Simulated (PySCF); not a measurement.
**C4H9N3OSi2: density, localisation and related maps**

The calculation's input:

```
{"job": {"kind": "nmr", "xc": "PBE0", "basis": "pcSseg-1"}, "charge": 0, "multiplicity": 1}
C     -2.177569    -1.832111    -0.033161
C     -1.711445    -0.421366    -0.041618
N     -2.509260     0.531575    -0.465963
C     -2.019813     1.775189    -0.454917
N     -0.821726     2.123979    -0.063899
N     -0.008630     1.192039     0.371432
C     -0.405220    -0.067660     0.399414
O      0.435270    -0.974106     0.833246
Si     1.983502    -0.545027     1.327109
Si     2.938979     0.804131    -0.280030
H     -1.549888    -2.429238    -0.693550
H     -2.082683    -2.245513     0.969765
H     -3.211016    -1.878536    -0.363163
H     -2.674127     2.561634    -0.800972
H      2.424429    -1.928778     1.516718
H      1.810025     0.059460     2.651835
H      2.896921     2.226316     0.050850
H      2.318973     0.622946    -1.600282
H      4.353474     0.434317    -0.447591
```

Launched as:

```sh
OMP_NUM_THREADS=1 python probes_run.py task.json out
```

Geometry: GFN2-xTB.

Theory: PBE0/pcSseg-1, SCF density, gas phase, non-relativistic (PySCF).

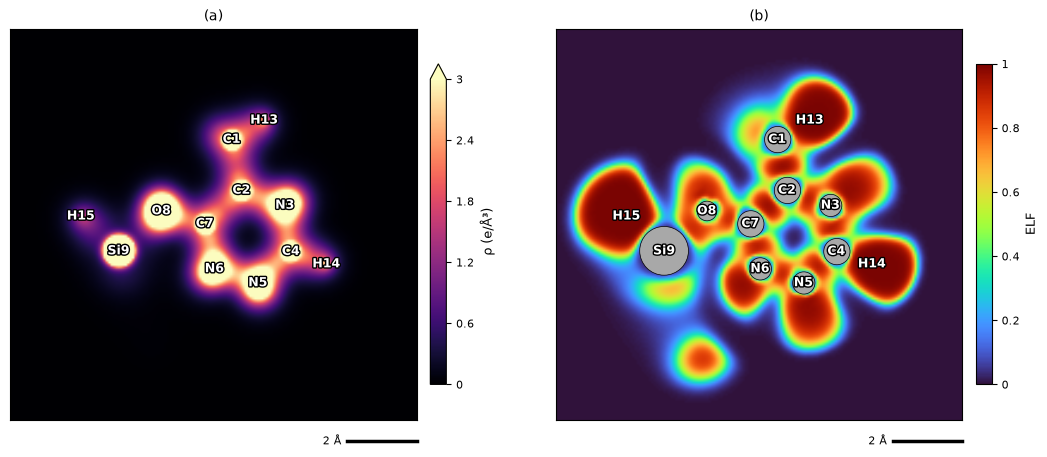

Figure 1. (a) total electron density; (b) electron localisation function on the plane of atoms N5, N6 and C7. Grey discs cover the atomic cores in the ELF map.

### Interpret the plot.

The section cuts through C, N, O, Si and H sites.
C–N (1.31 Å): ρ is about 2.6 e/Å³ halfway; the ELF peaks at about 0.90 between the atoms: localised, covalent bonding.
C–O (1.31 Å): ρ is about 2.6 e/Å³ halfway; the ELF peaks at about 0.90 between the atoms (a shared but strongly polarised pair).
N–N (1.31 Å): ρ is about 2.7 e/Å³ halfway; the ELF peaks at about 0.90 between the atoms: localised, covalent bonding.
C–C (1.42 Å): the density is about 2 e/Å³ at the midpoint; the ELF peaks at about 0.95 between the atoms: a covalent bond.
Si–O (1.68 Å): ρ at the midpoint is about 1 e/Å³; the ELF peaks at about 0.90 between the atoms; a shared but strongly polarised pair.
The ELF also peaks beside N5, N6, O8 and N3, away from the bonds: lone-pair regions.

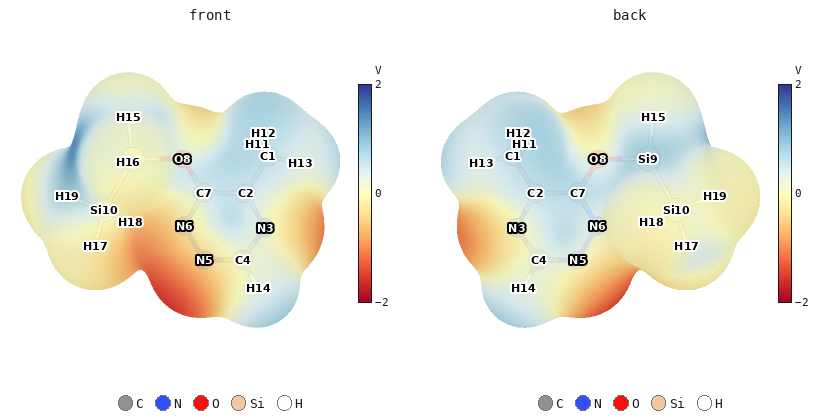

Figure 2. The molecular electrostatic potential painted on the density surface at 0.001 e/bohr³, seen from the front and from behind; red is negative and blue positive.

### Describe the electrostatic potential map.

The most negative region (about −1.5 V, or −35 kcal/mol for a unit charge) lies over N5, the most positive (about +1.3 V, or +30 kcal/mol for a unit charge) over Si9. N5 is a likely acceptor of a hydrogen bond.

### How polar is the molecule by this calculation?

Its dipole moment is 2.13 D.

The PBE0/pcSseg-1 NMR shielding run behind this (19 atoms in its input) took 1.8 min on one thread of Arm Neoverse N1, with a peak memory of 1 GiB. The host was shared with other jobs.
